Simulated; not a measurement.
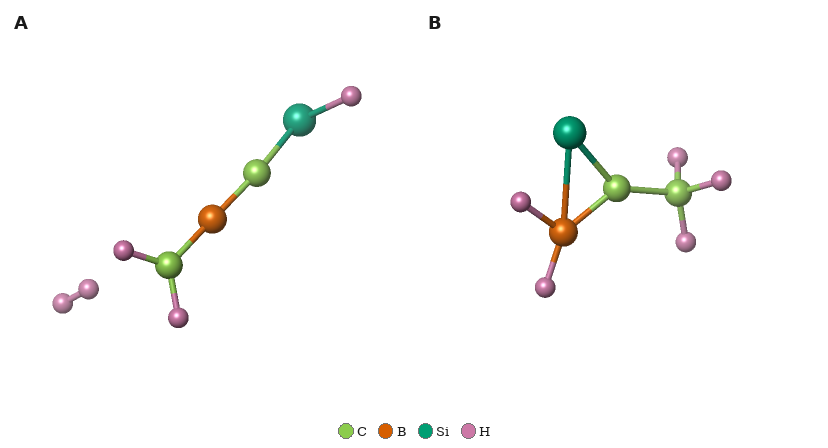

2 stationary structures of one formula. Geometries: PBE0-D4/def2-TZVP. Electronic energies: RHF-CCSD(T) (frozen core)/def2-TZVPP, without zero-point energy. No frequency run is at hand to confirm each as a minimum. Each is one conformer, not always the lowest.

Question: Which is lowest in energy, and by how much?

Answer: B is lowest; A lies 3.552 eV above it.

Give E(B) − E(A) in eV at these levels too: RHF-CCSD(T) (frozen core)/def2-TZVPP; PBE-D4/def2-TZVPP; PBE0-D4/def2-TZVP; PBE0-D4/def2-TZVPP; B3LYP-D4/def2-TZVPP; r2SCAN-D4/def2-TZVPP; ωB97M-V/def2-TZVPP.

```csv
level,E(B) − E(A) (eV)
RHF-CCSD(T) (frozen core)/def2-TZVPP,−3.552
PBE-D4/def2-TZVPP,−3.340
PBE0-D4/def2-TZVP,−3.797
PBE0-D4/def2-TZVPP,−3.804
B3LYP-D4/def2-TZVPP,−3.263
r2SCAN-D4/def2-TZVPP,−3.390
ωB97M-V/def2-TZVPP,−3.844
```

Timing: 14 timed runs behind this (inputs of 9 atoms) needed 1.7 to 88 s of wall time each (median 3.9 s), on 2 threads of Arm Neoverse V2. The hosts were shared, and the program was a development build.
